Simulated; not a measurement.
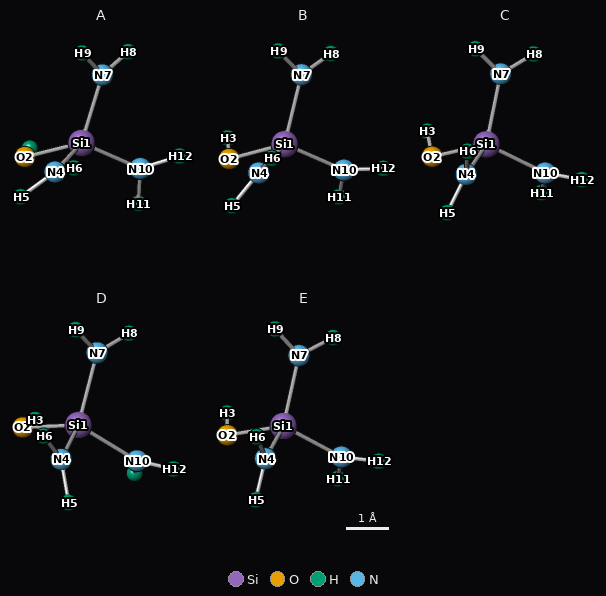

5 geometries from one relaxation of SiN3H7O, in shuffled order. A ball-and-stick model, seen from a free direction.

The run prepares the start of a later molecular dynamics calculation, from a guessed geometry.

These are results of RKS PBE/6-31G, not measurements. (no spin polarisation; force threshold 0.02 eV/Å; at most 40 steps)

**Put them in the order of the run, from the start to the converged end.**

D, E, C, B, A. They are steps 0, 3, 5, 7, 12, at +82.3 kJ/mol, +13.1 kJ/mol, +11.2 kJ/mol, +5.89 kJ/mol relative to the last. Over 11 accepted moves (12 points after the start) the energy falls by 82.3 kJ/mol. Largest force component: 3.6 eV/Å at the start, 0.017 eV/Å at the end. The line search rejected the trial step at point 9 of the run, counted from 0. H5 moves most after the best rigid fit: 1.29 Å. By element the largest moves are H 1.29 Å, O 0.30 Å, N 0.25 Å, Si 0.08 Å. Near-neighbour distances that change, for instance: Si1–N4 1.820 → 1.751 Å, Si1–O2 1.680 → 1.748 Å, Si1–N7 1.819 → 1.755 Å, Si1–N10 1.819 → 1.767 Å. Bond angles that change, for instance: N4–Si1–N10 109.5° → 124.9°, O2–Si1–N7 109.5° → 122.7°, O2–Si1–N4 109.5° → 98.5°. Among other motions, groups turn about Si1–N4 by about 75°, Si1–N10 by about 40°. Cost: 80 s on 1 thread of Arm Neoverse N1, with other jobs on the host, peak memory 0.14 GiB.

Limits of the set-up: the basis has no polarisation functions, which atoms past neon need.
